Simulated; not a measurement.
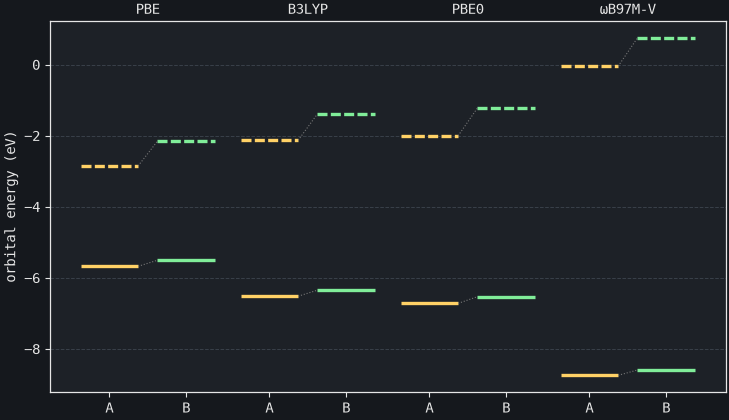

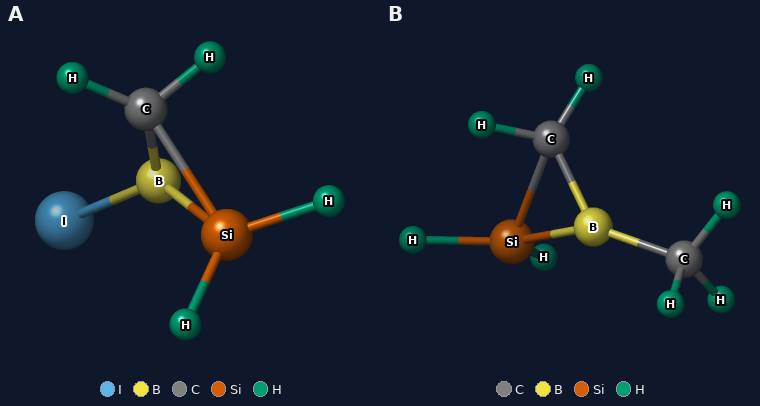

One change: A, CH₄BISi (SMILES IB1C[SiH2]1), becomes B, C₂H₇BSi (SMILES CB1C[SiH2]1). I on B is replaced by CH₃. HOMO (solid) and LUMO (dashed) computed in def2-TZVPP at PBE0-D4/def2-TZVP geometries, both minima by their frequencies, gas phase. Empty levels above zero depend strongly on the basis.

### What does the change do to HOMO and LUMO?

PBE: the HOMO rises by 0.17 eV, the LUMO rises by 0.69 eV, and the separation goes from 2.83 to 3.35 eV. B3LYP: the HOMO rises by 0.17 eV, the LUMO rises by 0.74 eV, and the separation goes from 4.39 to 4.96 eV. PBE0: the HOMO rises by 0.19 eV, the LUMO rises by 0.78 eV, and the separation goes from 4.72 to 5.31 eV. ωB97M-V: the HOMO rises by 0.15 eV, the LUMO rises by 0.79 eV, and the separation goes from 8.70 to 9.34 eV.

### Do the functionals agree on the effect?

They agree on the direction for both levels; the HOMO shift lies between 0.15 and 0.19 eV and the LUMO shift between 0.69 and 0.79 eV, while the separations themselves differ by up to 6.0 eV between functionals.

Known limits of this run: core potentials past krypton; spin-orbit coupling is left out, and with I it can shift these values.
